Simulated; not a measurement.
## LiI (Lithium Iodide): methods side by side

The species is LiI (2 atoms), meant as a singlet with charge 0. As SMILES, `[Li][I]`. Geometry: the measured bond length.

```
atom   x (Å)   y (Å)   z (Å)
  Li  0.0000  0.0000  0.0000
   I  0.0000  0.0000  2.3919
```

Quantity: the energy change with the Li1–I2 bond stretched from 2.392 to 5.980 Å, in eV. The values are calculated.

```
                        level                    kind  program  value (eV)  less FCI/STO-3G  CPU time (all runs)
   r2SCAN/STO-3G (restricted)                meta-GGA  unnamed        4.93            +0.99                 12 s
CAM-B3LYP/STO-3G (restricted)  range-separated hybrid  unnamed        5.71            +1.77                  5 s
    HSE06/STO-3G (restricted)  range-separated hybrid  unnamed        5.13            +1.19                5.2 s
    wB97X/STO-3G (restricted)  range-separated hybrid  unnamed        6.04            +2.10                 19 s
   B2PLYP/STO-3G (restricted)           double hybrid  unnamed        4.73            +0.79                6.7 s
      MP2/STO-3G (restricted)     perturbation theory  unnamed        4.85            +0.91                  1 s
  CCSD(T)/STO-3G (restricted)   coupled cluster or CI  unnamed        3.93            -0.01               0.81 s
     CCSD/STO-3G (restricted)   coupled cluster or CI  unnamed        3.89            -0.05               0.82 s
                   FCI/STO-3G      exact in the basis  unnamed        3.94             0.00                3.8 s
```

FCI/STO-3G is exact within its basis and frozen core, so for wave-function methods in that basis the difference is their error; functionals converge differently with the basis, so for them it is only a difference. All-electron rows without a relativistic Hamiltonian named are non-relativistic. The first shape isn't each level's own minimum. The values span 3.89 to 6.04 eV. Minimal STO sets describe s-block atoms so badly that they can place the ion below the atom. All rows use very small basis sets, so even the best lies far from the true value. In the correlated wave-function rows the outer d shell of I is correlated, in sets not made for it. CPU times are rough (shared hosts): they show what a rung costs within a factor of a few.

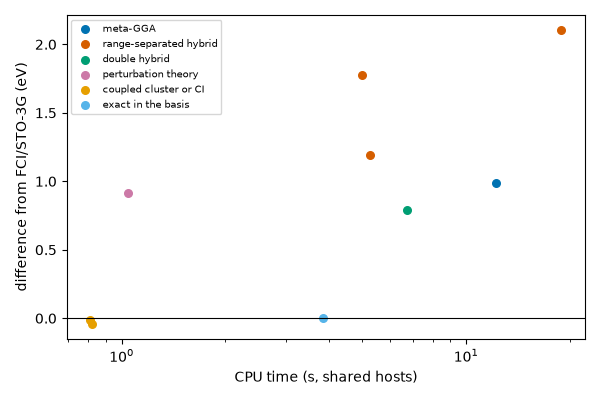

Difference from FCI/STO-3G against processor time, one point a level.

Cost: 18 timed runs behind this (inputs of 2 atoms) took 0.28 to 12 s of wall time each (median 2.2 s), on one thread of Arm Neoverse V2. Launch command of the longest: `dft run in.yaml --threads 1 --pin off --max-ram 2610MiB --events-out events.jsonl --progress --plain --runs-dir runs`. The machines were shared, and the program was a development build.
